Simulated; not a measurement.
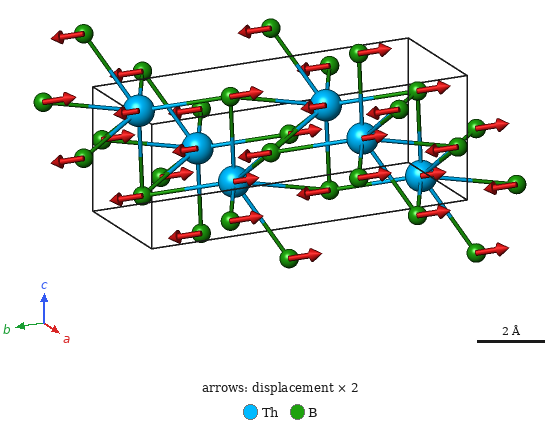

A relaxation of a crystal of ThB (built on the CrB type) (coarse preliminary run). The starting structure is drawn; red arrows show the displacements (the part carried along by the change of the cell is left out), 2 times their true length.

Style: ball-and-stick. Shown: the conventional cell (2 times the calculation's cell), from a free direction. Lengths and directions refer to the drawn axes.

All numbers below come from DFT LDA, scalar-relativistic, plane waves, PAW. Settings: plane-wave cutoff 420 eV; k-point mesh 6 × 6 × 6; occupations gaussian; smearing width 0.05 eV; no spin polarisation; cell relaxed at fixed volume; force threshold 0.04 eV/Å; at most 40 steps.

**What did the optimiser do to the structure, and how much energy did it gain?**

The energy falls by 458 meV per atom in 11 accepted moves (15 points after the start). The largest force component goes from 1.1 to 0.039 eV/Å. Pressure: −16.57 GPa at the start and −4.28 GPa at the end. The line search rejected the trial steps at points 7, 8 of the run. At 2 points the geometry stayed and the basis and grid were re-selected for the new cell (energy shift of 30.1 meV per atom at most each time). The largest moves relative to the cell, 0.56 Å, are those of B atoms. Largest moves by element: B 0.56 Å, Th 0.43 Å. The drawn cell changes at constant volume: a 4.019 → 3.615 Å (−10.1 %), b 10.621 → 14.232 Å (+34.0 %), c 3.960 → 3.286 Å (−17.0 %). Some distances before and after: B–Th 3.088 → 5.133 Å, Th–Th 3.593 → 4.557 Å, Th–Th 3.960 → 3.286 Å, B–B 2.402 → 1.784 Å. Bonds break: B–Th (3.09 → 5.13 Å). Bond angles that change, for instance: Th–B–Th 146.0° → 124.5°, B–Th–B 146.0° → 124.5°, B–Th–B 84.3° → 73.0°. The space group stays Cmcm (No. 63).

Time and hardware: the LDA fixed-volume relaxation behind this (4 atoms in its input) needed 61 s (wall time) on 4 threads (processor not recorded). The program was a development build.
